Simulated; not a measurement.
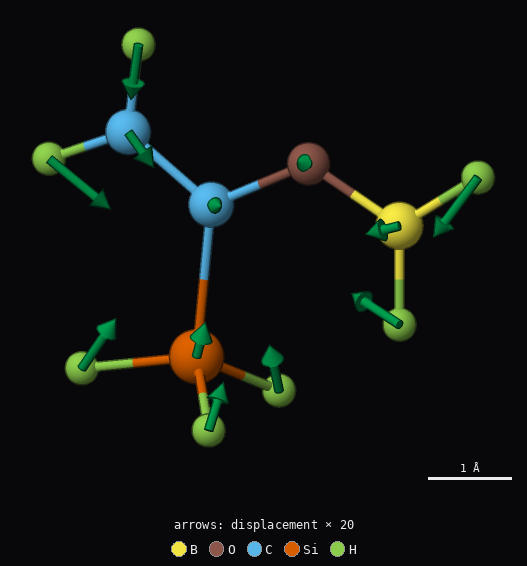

This is a relaxation of C2H7BOSi. The starting structure is drawn; green arrows show the displacements, magnified 20 times. The two geometries are superimposed by the best rigid fit.

A ball-and-stick model, seen at a tilt.

The start comes from PBE-D4/def2-SVP.

Theory: RKS PBE0-D4/def2-TZVP.

Input file:
```yaml
crystal:
  periodic: [false, false, false]
  atoms:
    - {symbol: B, position_ang: [-0.861868, 1.837862, -0.527123]}
    - {symbol: O, position_ang: [-0.678430, 1.087711, 0.589462]}
    - {symbol: C, position_ang: [-0.034398, -0.144018, 0.617368]}
    - {symbol: C, position_ang: [0.082697, -0.745805, 1.818761]}
    - {symbol: Si, position_ang: [0.653996, -0.933415, -0.976572]}
    - {symbol: H, position_ang: [-1.446136, 2.892144, -0.381373]}
    - {symbol: H, position_ang: [-0.445375, 1.448661, -1.606745]}
    - {symbol: H, position_ang: [-0.318988, -0.266239, 2.726266]}
    - {symbol: H, position_ang: [0.580659, -1.720185, 1.911722]}
    - {symbol: H, position_ang: [1.718525, -0.078691, -1.606023]}
    - {symbol: H, position_ang: [-0.431131, -1.192170, -1.984059]}
    - {symbol: H, position_ang: [1.257550, -2.241055, -0.547783]}
basis:
  gaussian: {orbitals: def2-TZVP}
hamiltonian: {xc: pbe0, dispersion: d4}
relax: {f_tol: 0.005, max_steps: 150}
```

Run as
```bash
dft run in.yaml --threads 4 --pin off --events-out ev --progress --plain --max-ram 10444MiB
```

Question: Describe the change and its energy.

Answer: The atom that moves furthest after the best rigid fit is H9 (0.049 Å). By element the largest moves are H 0.049 Å, C 0.027 Å, Si 0.025 Å, B 0.023 Å, O 0.012 Å. Some distances before and after: C3–Si5 1.907 → 1.885 Å, B1–H6 1.214 → 1.194 Å, B1–H7 1.221 → 1.201 Å, C3–C4 1.349 → 1.329 Å. After 6 geometry steps the energy has fallen by 5.16 kJ/mol. Largest force component: 0.57 eV/Å at the start, 0.0016 eV/Å at the end.

The PBE0-D4/def2-TZVP relaxation behind this (12 atoms in its input) took 23 s (wall time) on 4 threads of AMD EPYC 7B13. The host was shared, and the program was a development build.
